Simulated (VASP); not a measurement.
## Ni3Pt: accuracy against cost in the smearing and plane-wave cutoff

How sensitive are energy, pressure and forces of Ni3Pt to the smearing and plane-wave cutoff? The atoms are off their equilibrium sites, so that forces can be compared too. The series runs use r2SCAN. The smearing tried: ISMEAR = 0, SIGMA = 0.01; ISMEAR = 0, SIGMA = 0.05; ISMEAR = 0, SIGMA = 0.1; ISMEAR = 0, SIGMA = 0.2; ISMEAR = 0, SIGMA = 0.5; ISMEAR = 1, SIGMA = 0.01; ISMEAR = 1, SIGMA = 0.05; ISMEAR = 1, SIGMA = 0.1; ISMEAR = 1, SIGMA = 0.2; ISMEAR = 1, SIGMA = 0.5; ISMEAR = -5. The plane-wave cutoff tried: ENCUT = 160; ENCUT = 200; ENCUT = 240; ENCUT = 270; ENCUT = 310; ENCUT = 350; ENCUT = 430; ENCUT = 540. The atoms of the start are displaced at random from the sites of a Pm-3m cell.

Program: VASP 6.6.1. Level of theory: r2SCAN, spin-polarised from a ferromagnetic start; plane waves and PAW (Ni, Pt). Results are calculated unless marked as measured.

### Step 1. The starting structure

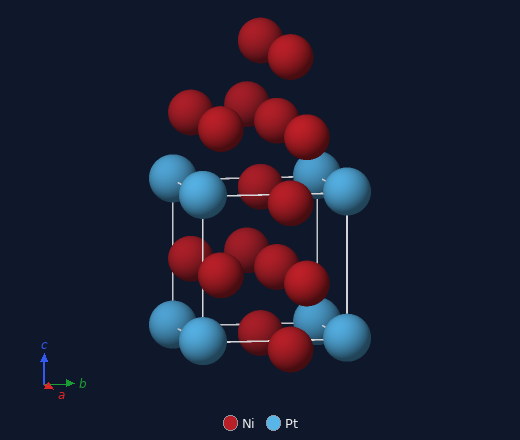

The starting structure, seen slightly off an axis (nickel red, platinum blue). 2×1×2 cells are drawn. Some periodic images of atoms are drawn too.

### Step 2. Smearing: ISMEAR = 0, SIGMA = 0.01

Smearing steadies the sum over the Fermi surface at the price of an entropy term. r2SCAN adds the kinetic-energy density, costs more than a GGA and is run with LASPH.

The input, INCAR:

```
SYSTEM = Ni3Pt
PREC = Accurate
ENCUT = 400
EDIFF = 1E-06
NELM = 100
ISMEAR = 0
SIGMA = 0.01
LREAL = .FALSE.
ALGO = Normal
METAGGA = R2SCAN
LASPH = .TRUE.
NBANDS = 30
ISPIN = 2
MAGMOM = 1 1 1 0
LMAXMIX = 4
LORBIT = 11
LWAVE = .FALSE.
LCHARG = .FALSE.
KPAR = 4
ISIF = 2
```

The input, POSCAR:

```
Ni3Pt
1.0
    3.6245667900      0.0000000000      0.0000000000
    0.0000000000      3.6245667900      0.0000000000
    0.0000000000      0.0000000000      3.6245667900
Ni Pt
3 1
Direct
    0.5090410000      0.0188420000      0.5175610000
    0.0095480000      0.5119620000      0.5065660000
    0.4985550000      0.5048410000     -0.0027350000
    0.0195020000     -0.0039100000      0.0122770000
```

The input, KPOINTS:

```
Automatic mesh
0
Gamma
7 7 7
0 0 0
```

The projector-augmented-wave data sets are Ni and Pt (PBE family, release 64).

Launch:

```sh
mpirun -np 4 vasp_std
```

Output:

```text
[banner, memory and clock lines left out]
running    4 mpi-ranks, on    1 nodes
 distrk:  each k-point on    1 cores,    4 groups
 distr:  one band on    1 cores,    1 groups

 POSCAR found type information on POSCAR NiPt
 POSCAR found :  2 types and       4 ions
|                                                                             |
|               ----> ADVICE to this user running VASP <----                  |
|                                                                             |
|     You enforced a specific xc type in the INCAR file but a different       |
|     [... a line on the potential file left out ...]
|     I HOPE YOU KNOW WHAT YOU ARE DOING!                                     |
|                                                                             |

 LDA part: xc-table for (None), standard interpolation
 POSCAR, INCAR and KPOINTS ok, starting setup
 FFT: planning ... GRIDC
 FFT: planning ... GRID_SOFT
 FFT: planning ... GRID
 WAVECAR not read
 entering main loop
       N       E                     dE             d eps       ncg     rms          rms(c)
DAV:   1     0.183754050224E+03    0.18375E+03   -0.15490E+04 21344   0.151E+03
DAV:   2    -0.805323671029E+02   -0.26429E+03   -0.24774E+03 20916   0.322E+02
DAV:   3    -0.974303562470E+02   -0.16898E+02   -0.16211E+02 22926   0.102E+02
DAV:   4    -0.977035726494E+02   -0.27322E+00   -0.27294E+00 23728   0.125E+01
DAV:   5    -0.977144876374E+02   -0.10915E-01   -0.10914E-01 26562   0.219E+00    0.234E+01
DAV:   6    -0.916887530135E+02    0.60257E+01   -0.36273E+01 22968   0.110E+02    0.256E+01
DAV:   7    -0.877626458989E+02    0.39261E+01   -0.24166E+01 26170   0.767E+01    0.819E+00
DAV:   8    -0.876619025202E+02    0.10074E+00   -0.74998E-01 26378   0.101E+01    0.411E+00
DAV:   9    -0.877620251506E+02   -0.10012E+00   -0.67336E-01 28666   0.201E+01    0.564E+00
DAV:  10    -0.876295502018E+02    0.13247E+00   -0.38627E-01 27302   0.175E+01    0.115E+00
DAV:  11    -0.876311095413E+02   -0.15593E-02   -0.38804E-02 30082   0.326E+00    0.775E-01
DAV:  12    -0.876294786485E+02    0.16309E-02   -0.10124E-02 26642   0.263E+00    0.489E-01
DAV:  13    -0.876294202063E+02    0.58442E-04   -0.80291E-03 26156   0.115E+00    0.220E-01
DAV:  14    -0.876301793610E+02   -0.75915E-03   -0.34989E-03 24200   0.832E-01    0.147E-01
DAV:  15    -0.876305112513E+02   -0.33189E-03   -0.11383E-03 31310   0.307E-01    0.131E-01
DAV:  16    -0.876305429143E+02   -0.31663E-04   -0.10255E-04 25854   0.861E-02    0.128E-01
DAV:  17    -0.876299179815E+02    0.62493E-03   -0.16243E-03 28238   0.407E-01    0.121E-01
DAV:  18    -0.876287548042E+02    0.11632E-02   -0.80438E-03 28514   0.919E-01    0.107E-01
DAV:  19    -0.876288981342E+02   -0.14333E-03   -0.30242E-03 31480   0.501E-01    0.849E-02
DAV:  20    -0.876289049225E+02   -0.67883E-05   -0.21180E-03 32732   0.423E-01    0.787E-02
DAV:  21    -0.876290037635E+02   -0.98841E-04   -0.69933E-04 32770   0.249E-01    0.742E-02
DAV:  22    -0.876290575998E+02   -0.53836E-04   -0.45198E-05 23346   0.700E-02    0.711E-02
DAV:  23    -0.876285292971E+02    0.52830E-03   -0.36883E-03 28444   0.606E-01    0.821E-02
DAV:  24    -0.876286744590E+02   -0.14516E-03   -0.17995E-04 27678   0.107E-01    0.776E-02
DAV:  25    -0.876287116305E+02   -0.37171E-04   -0.13613E-05 22266   0.396E-02    0.774E-02
DAV:  26    -0.876288641397E+02   -0.15251E-03   -0.15266E-03 28210   0.408E-01    0.619E-02
DAV:  27    -0.876289110176E+02   -0.46878E-04   -0.24963E-04 30638   0.162E-01    0.481E-02
DAV:  28    -0.876288834984E+02    0.27519E-04   -0.12234E-04 31560   0.103E-01    0.466E-02
DAV:  29    -0.876288824189E+02    0.10795E-05   -0.18326E-05 22200   0.418E-02    0.458E-02
DAV:  30    -0.876287146917E+02    0.16773E-03   -0.91785E-04 28778   0.301E-01    0.387E-02
DAV:  31    -0.876287472998E+02   -0.32608E-04   -0.22373E-04 31076   0.135E-01    0.333E-02
DAV:  32    -0.876287656681E+02   -0.18368E-04   -0.11671E-04 32308   0.970E-02    0.312E-02
DAV:  33    -0.876287937925E+02   -0.28124E-04   -0.21820E-04 29102   0.146E-01    0.268E-02
DAV:  34    -0.876288194503E+02   -0.25658E-04   -0.28066E-04 29752   0.168E-01    0.223E-02
DAV:  35    -0.876288342904E+02   -0.14840E-04   -0.32107E-04 31562   0.169E-01    0.203E-02
DAV:  36    -0.876288528850E+02   -0.18595E-04   -0.81303E-05 31636   0.835E-02    0.189E-02
DAV:  37    -0.876288584490E+02   -0.55639E-05   -0.39121E-06 17648   0.181E-02    0.171E-02
DAV:  38    -0.876288518785E+02    0.65704E-05   -0.10420E-04 26792   0.103E-01    0.143E-02
DAV:  39    -0.876288551630E+02   -0.32844E-05   -0.64859E-05 27158   0.773E-02    0.124E-02
DAV:  40    -0.876288599134E+02   -0.47504E-05   -0.13040E-05 18098   0.371E-02    0.110E-02
DAV:  41    -0.876288601824E+02   -0.26908E-06   -0.74392E-06 11022   0.259E-02
   1 F= -.87628860E+02 E0= -.87628647E+02  d E =-.425696E-03  mag=     2.7698
```

Wall time 8.7 min (4 MPI ranks of Intel Xeon Platinum 8559C (Emerald Rapids), shared host); peak memory 1.4 GiB.

The logs omit lines about the potential files and the build; timing stands in the text.

OUTCAR, selected parts (step 2):

```text
ion  position               nearest neighbor table
   1  0.509  0.019  0.518-   3 2.48   4 2.52   2 2.54   2 2.55   3 2.55   4 2.55   4 2.58   2 2.58
                             3 2.58   2 2.58   4 2.60   3 2.65
   2  0.010  0.512  0.507-   4 2.51   3 2.51   4 2.54   1 2.54   1 2.55   3 2.56   3 2.57   1 2.58
                             1 2.58   4 2.59   3 2.62   4 2.62
   3  0.499  0.505  0.997-   1 2.48   4 2.49   2 2.51   4 2.53   1 2.55   2 2.56   2 2.57   1 2.58
                             4 2.60   2 2.62   4 2.64   1 2.65
   4  0.020  0.996  0.012-   3 2.49   2 2.51   1 2.52   3 2.53   2 2.54   1 2.55   1 2.58   2 2.59
                             3 2.60   1 2.60   2 2.62   3 2.64

  LATTYP: Found a simple cubic cell.
 ALAT       =     3.6245667900

 Subroutine GETGRP returns: Found  1 space group operations
 (whereof  1 operations were pure point group operations)

The static configuration has the point symmetry C_1 .

 Found    172 irreducible k-points:

   k-points           NKPTS =    172   k-points in BZ     NKDIM =    172   number of bands    NBANDS=     30

   dimension x,y,z NGX =    24 NGY =   24 NGZ =   24
   dimension x,y,z NGXF=    48 NGYF=   48 NGZF=   48

   ENCUT  =  400.0 eV  29.40 Ry    5.42 a.u.   5.91  5.91  5.91*2*pi/ulx,y,z

   NELECT =      40.0000    total number of electrons

 k-points in reciprocal lattice and weights: Automatic mesh
   0.00000000  0.00000000  0.00000000       0.003
   0.14285714  0.00000000  0.00000000       0.006
   0.00000000  0.14285714  0.00000000       0.006
   0.00000000  0.00000000  0.14285714       0.006
   0.28571429  0.00000000  0.00000000       0.006
   0.00000000  0.28571429  0.00000000       0.006
   0.00000000  0.00000000  0.28571429       0.006
   0.42857143  0.00000000  0.00000000       0.006
   0.00000000  0.42857143  0.00000000       0.006
[...]
-0.42857143 -0.42857143  0.42857143       0.006
   0.42857143 -0.42857143  0.42857143       0.006

 average (electrostatic) potential at core
       1 -86.7292       2 -86.7326       3 -86.7409       4 -69.5584

 E-fermi :   9.9775

 spin component 1
 k-point     1 :       0.0000    0.0000    0.0000
  band No.  band energies     occupation
    ...
     17       9.2670      1.00000
     18       9.2961      1.00000
     19       9.5851      1.00000
     20       9.6017      1.00000
     21       9.6159      1.00000
     22      12.2565      0.00000
     23      12.2720      0.00000
     24      12.3014      0.00000
     25      18.2745      0.00000
     26      20.5853      0.00000
    ...

 k-point     2 :       0.1429    0.0000    0.0000
  band No.  band energies     occupation
    ...
     17       9.0655      1.00000
     18       9.1162      1.00000
     19       9.1585      1.00000
     20       9.2380      1.00000
     21       9.5896      1.00000
     22      11.0773      0.00000
     23      13.1514      0.00000
     24      13.1792      0.00000
     25      18.8111      0.00000
     26      20.3657      0.00000
    ...

 k-point     3 :       0.0000    0.1429    0.0000
  band No.  band energies     occupation
    ...
     17       9.0230      1.00000
     18       9.1045      1.00000
     19       9.1798      1.00000
     20       9.2305      1.00000
     21       9.6032      1.00000
     22      11.0837      0.00000
     23      13.1554      0.00000
     24      13.1704      0.00000
     25      18.8118      0.00000
     26      20.3672      0.00000
    ...

 k-point     4 :       0.0000    0.0000    0.1429
  band No.  band energies     occupation
    ...
     17       9.0324      1.00000
     18       9.0786      1.00000
     19       9.2013      1.00000
     20       9.2390      1.00000
     21       9.6001      1.00000
     22      11.0667      0.00000
     23      13.1592      0.00000
     24      13.1764      0.00000
     25      18.8083      0.00000
     26      20.3735      0.00000
    ...

 k-point     5 :       0.2857    0.0000    0.0000
  band No.  band energies     occupation
    ...
     18       8.6432      1.00000
     19       8.7835      1.00000
     20       9.0121      1.00000
     21       9.1443      1.00000
     22       9.5766      1.00000
     23      14.8896      0.00000
     24      14.9082      0.00000
     25      19.1908      0.00000
     26      19.8728      0.00000
     27      21.3890      0.00000
    ...

 k-point     6 :       0.0000    0.2857    0.0000
  band No.  band energies     occupation
    ...
     18       8.6436      1.00000
     19       8.7922      1.00000
     20       9.0088      1.00000
     21       9.1652      1.00000
     22       9.5899      1.00000
     23      14.8888      0.00000
     24      14.9074      0.00000
     25      19.1809      0.00000
     26      19.8668      0.00000
     27      21.4132      0.00000
    ...

  Total        0.0144769      0.1824255      0.0890766     -0.0648667      0.0395901     -0.0033078
  in kB        0.4870988      6.1380117      2.9971308     -2.1825500      1.3320744     -0.1112970
  external PRESSURE =       3.2074138 kB  Pullay stress =       0.0000000 kB

  energy-cutoff  :      400.00
  volume of cell :       47.62
      direct lattice vectors                 reciprocal lattice vectors
     3.624566790  0.000000000  0.000000000     0.275895040  0.000000000  0.000000000
     0.000000000  3.624566790  0.000000000     0.000000000  0.275895040  0.000000000
     0.000000000  0.000000000  3.624566790     0.000000000  0.000000000  0.275895040

 POSITION                                       TOTAL-FORCE (eV/Angst)
 -----------------------------------------------------------------------------------
      1.84505      0.06829      1.87593         0.261694     -0.191179     -0.338165
      0.03461      1.85564      1.83608        -0.132885     -0.334763      0.045909
      1.80705      1.82983      3.61465         0.666996     -0.087722      0.296872
      0.07069      3.61039      0.04450        -0.795805      0.613664     -0.004616
 -----------------------------------------------------------------------------------
    total drift:                               -0.004287      0.000931      0.006583

  FREE ENERGIE OF THE ION-ELECTRON SYSTEM (eV)
  ---------------------------------------------------
  free  energy   TOTEN  =       -87.6288601824 eV

  energy  without entropy=      -87.6284344867  energy(sigma->0) =      -87.62864733

 total charge
# of ion       s       p       d       tot
------------------------------------------
    1        0.486   0.505   8.316   9.307
    2        0.486   0.505   8.315   9.306
    3        0.488   0.507   8.316   9.311
    4        0.755   0.668   8.096   9.519
--------------------------------------------------
tot          2.215   2.186  33.042  37.443

 magnetization (x)
# of ion       s       p       d       tot
------------------------------------------
    1       -0.006  -0.033   0.883   0.845
    2       -0.006  -0.032   0.885   0.847
    3       -0.006  -0.033   0.886   0.847
    4       -0.010  -0.060   0.380   0.310
--------------------------------------------------
tot         -0.028  -0.157   3.035   2.849

[... 6 further parts left out ...]
```

The magnetic state follows from one typed start and may not be the lowest. The k-mesh is coarse for a metal. SCAN-type functionals tend to overstate the moments of itinerant magnets. The PAW data sets were made with PBE, which is usual practice but a small mismatch for other functionals.

This step gave:

* SCF cycles: 41
* electrons: 40
* bands: 30
* irreducible k-points: 172
* symmetry operations: 1
* free energy (TOTEN): -87.6289 eV
* energy at zero smearing: -87.6286 eV
* Fermi energy: 9.977 eV
* pressure: 0.3207 GPa
* moment of the cell, from the last line of the log: 2.770 μB
* metallic: yes

Spin moment in the PAW sphere by atom:

```csv
atom,spin moment in the PAW sphere (μB)
Ni1,0.845
Ni2,0.847
Ni3,0.847
Pt4,0.310
```

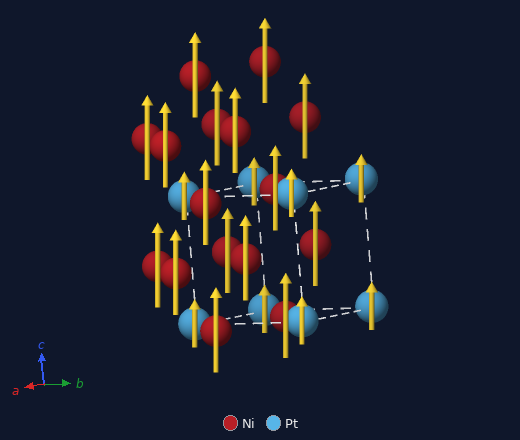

Spin moment in the PAW sphere as arrows, the longest 0.847 μB. Up and down stand for the sign. Arrows give size and sign along the axis of quantisation, drawn up and down the page. Each arrow also spans its atom, so small moments look longer than they are. 2×1×2 cells are drawn. Some periodic images of atoms are drawn too.

The series starts at -21.9072 eV an atom and 0.32 GPa, after 41 cycles in 8.7 min. The entropy term T·S comes to 0.11 meV an atom in size.

### Step 3. Smearing: ISMEAR = 0, SIGMA = 0.05

Edit INCAR of step 2 so:

```diff
@@ -6,3 +6,3 @@
 ISMEAR = 0
-SIGMA = 0.01
+SIGMA = 0.05
 LREAL = .FALSE.
```

POSCAR is that of step 2.

KPOINTS is that of step 2.

Launch:

```sh
mpirun -np 4 vasp_std
```

Output:

```text
[banner, memory and clock lines left out]
running    4 mpi-ranks, on    1 nodes
[...]
[... a notice as in an earlier step ...]

 LDA part: xc-table for (None), standard interpolation
 POSCAR, INCAR and KPOINTS ok, starting setup
[...]
entering main loop
       N       E                     dE             d eps       ncg     rms          rms(c)
DAV:   1     0.183752489768E+03    0.18375E+03   -0.15490E+04 21344   0.151E+03
DAV:   2    -0.805362796160E+02   -0.26429E+03   -0.24774E+03 20916   0.322E+02
DAV:   3    -0.974324666064E+02   -0.16896E+02   -0.16213E+02 22926   0.102E+02
DAV:   4    -0.977056728427E+02   -0.27321E+00   -0.27293E+00 23728   0.125E+01
[...]
DAV:  38    -0.876338917811E+02    0.29881E-08   -0.26642E-05 15870   0.471E-02    0.365E-03
DAV:  39    -0.876338937418E+02   -0.19607E-05   -0.46258E-06 14380   0.200E-02    0.221E-03
DAV:  40    -0.876338942612E+02   -0.51944E-06   -0.40085E-06 10398   0.191E-02
   1 F= -.87633894E+02 E0= -.87628967E+02  d E =-.985401E-02  mag=     2.7758
```

Wall time 8.2 min (4 MPI ranks); peak memory 1.4 GiB.

Parts of OUTCAR (step 3):

```text
  Total        0.0177171      0.2233016      0.1178966     -0.0635355      0.0437234     -0.0082807
  in kB        0.5961215      7.5133592      3.9668293     -2.1377599      1.4711470     -0.2786172
  external PRESSURE =       4.0254367 kB  Pullay stress =       0.0000000 kB

 POSITION                                       TOTAL-FORCE (eV/Angst)
 -----------------------------------------------------------------------------------
      1.84505      0.06829      1.87593         0.257813     -0.194946     -0.345918
      0.03461      1.85564      1.83608        -0.129174     -0.332694      0.048544
      1.80705      1.82983      3.61465         0.657812     -0.083448      0.301689
      0.07069      3.61039      0.04450        -0.786451      0.611088     -0.004315
 -----------------------------------------------------------------------------------
    total drift:                               -0.004312      0.000900      0.006520

  FREE ENERGIE OF THE ION-ELECTRON SYSTEM (eV)
  ---------------------------------------------------
  free  energy   TOTEN  =       -87.6338942612 eV

  energy  without entropy=      -87.6240402510  energy(sigma->0) =      -87.62896726

 magnetization (x)
# of ion       s       p       d       tot
------------------------------------------
    1       -0.006  -0.032   0.885   0.847
    2       -0.006  -0.032   0.887   0.848
    3       -0.006  -0.033   0.887   0.848
    4       -0.011  -0.060   0.382   0.312
--------------------------------------------------
tot         -0.028  -0.157   3.040   2.855

[... 2 parts as in an earlier step ...]

[... 1 further part left out ...]
[key lines of the parts left out:]
E-fermi :   9.9755
```

Against the run before the energy at zero width moves by -0.08 meV an atom and the pressure by +0.08 GPa, after 40 cycles in 8.2 min. The entropy term T·S comes to 2.46 meV an atom in size.

[end of part 1 of 4]

[Lines on the potential files, build, host, timing and source positions are cut from VASP's logs without a mark.]

[Logs are printed without paths, hosts, clocks, repeated set-up lines and the standing remarks that a program may print on its own settings, such as how far it seeks lower states.]

[Hosts, paths, dates, database ids (printed as entryN), source tags and the programs' standing remarks are cut or masked in the printed files.]

[A measured line is paired with the nearest computed mode of its activity, which favours agreement.]

[In band tables of VASP the shares of atoms and orbitals are scaled to a sum of 1 inside the atoms' spheres.]
